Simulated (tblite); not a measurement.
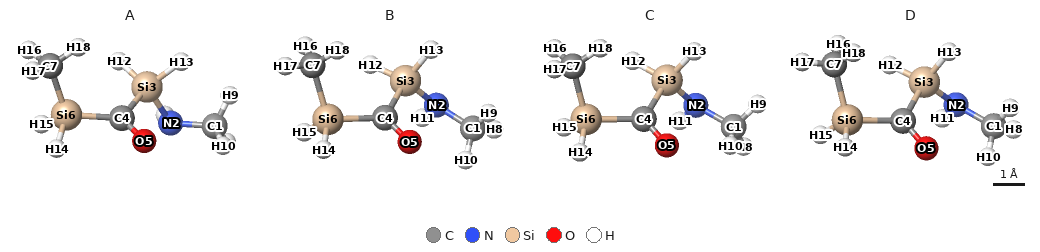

4 geometries from one relaxation of C₃H₁₁NOSi₂, in shuffled order. Style: ball-and-stick. Shown at a tilt.

These are results of tblite, GFN2-xTB geometry optimisation, gas phase, not measurements. 

Order the frames from highest to lowest energy.

Answer. A, C, B, D. They are steps 0, 46, 99, 179, at +18.0 kcal/mol, +1.92 kcal/mol, +0.42 kcal/mol relative to the last. Over 179 geometry steps the energy falls by 18.0 kcal/mol. The atom that moves furthest after the best rigid fit is H16 (1.02 Å). By element the largest moves are H 1.02 Å, N 0.64 Å, O 0.45 Å, Si 0.30 Å, C 0.18 Å. Near-neighbour distances that change, for instance: C4–Si6 1.831 → 1.934 Å, Si3–C4 1.854 → 1.947 Å, N2–Si3 1.791 → 1.718 Å, N2–H11 1.069 → 1.010 Å. Among the angles between lasting bonds that change: C1–N2–Si3 112.5° → 122.5°, N2–Si3–C4 106.1° → 113.3°, H14–Si6–H15 104.8° → 110.9°. Among other motions, groups turn about Si6–C7 by about 55°, Si3–C4 by about 20°, C4–Si6 by about 20°. Cost: 2.2 s on 1 thread of Arm Neoverse N1, with other jobs on the host.
